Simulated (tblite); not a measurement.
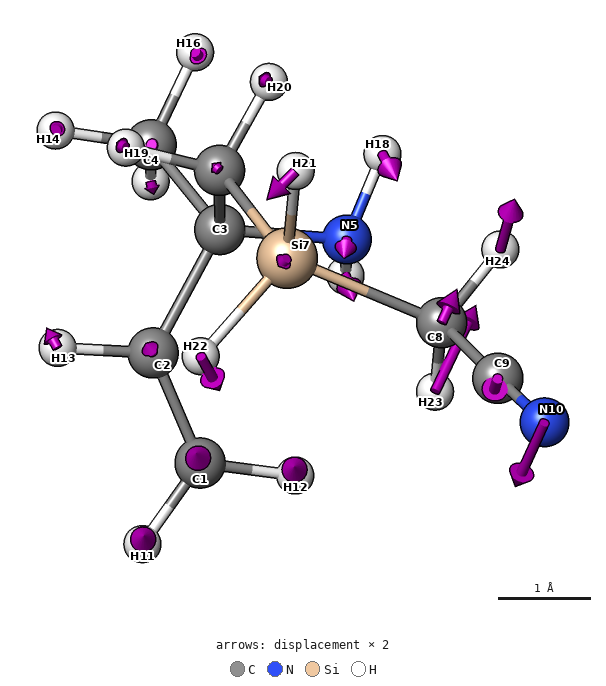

A relaxation of C₇H₁₄N₂Si. The starting structure is drawn; purple arrows show the displacements, magnified 2 times. The two geometries are superimposed by the best rigid fit.

A ball-and-stick model, seen from a free direction.

Theory: GFN2-xTB geometry optimisation, gas phase in tblite. 

> Describe the change and its energy.

Over 134 geometry steps the energy falls by 0.224 eV. An H atom moves most after the best rigid fit: 0.58 Å. Largest moves by element: H 0.58 Å, N 0.54 Å, C 0.28 Å, Si 0.09 Å. Among the contacts that change: C–Si 1.863 → 1.916 Å, C–C 1.464 → 1.425 Å, C–H 1.119 → 1.090 Å, C–C 1.530 → 1.506 Å. Bond angles that change, for instance: C–C–N 106.8° → 111.6°, Si–C–H 106.2° → 110.1°, C–C–Si 119.0° → 115.2°. The run took 1.4 s on 1 thread of Arm Neoverse V1, on a shared host.
